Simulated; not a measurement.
# Which axis? Three views of TlBrO₃

TlBrO₃, trigonal, space group R3m (No. 160), a = 6.063 Å and c = 8.169 Å. The picture shows the structure after relaxing cell and atoms with PBEsol.

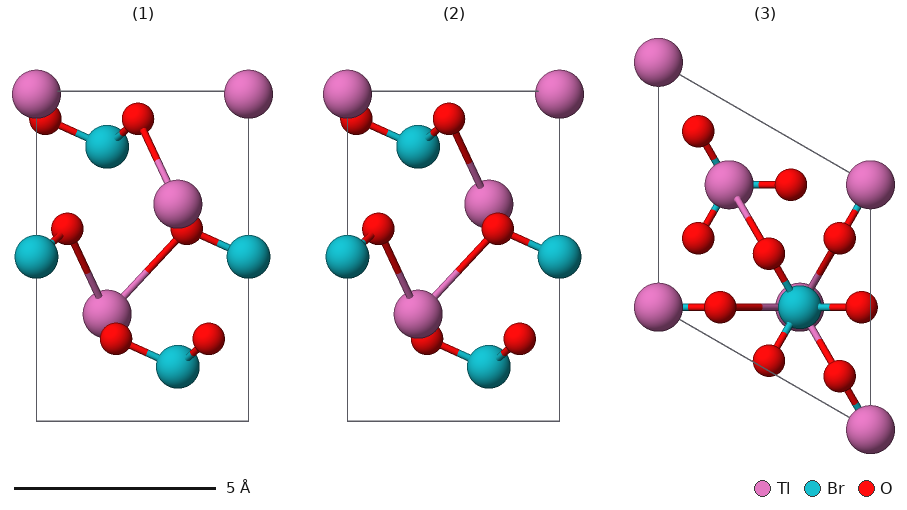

## Read from the plot

1. Which panel looks down c?

## Answers

1. Panel (3). Down c the outline of a hexagonal cell is a rhombus with angles of 60° and 120°, 6.06 Å on a side. The other two show rectangles of 5.25 by 8.17 Å, since a and b make an angle of 120° and so one of them is seen foreshortened.

Atoms that lie behind one another merge in such a view: the 21 balls drawn show at 14 places down a, 14 places down b and 15 places down c.

The structure was constructed for the calculation and doesn't come from an experiment.

Run time: 10 s on 8 threads of Intel Xeon Platinum 8488C (Sapphire Rapids), shared host (cell relaxation, PBEsol, TlBrO3, 5 atoms, k-mesh 6×6×6, cutoff 1142.9 eV).
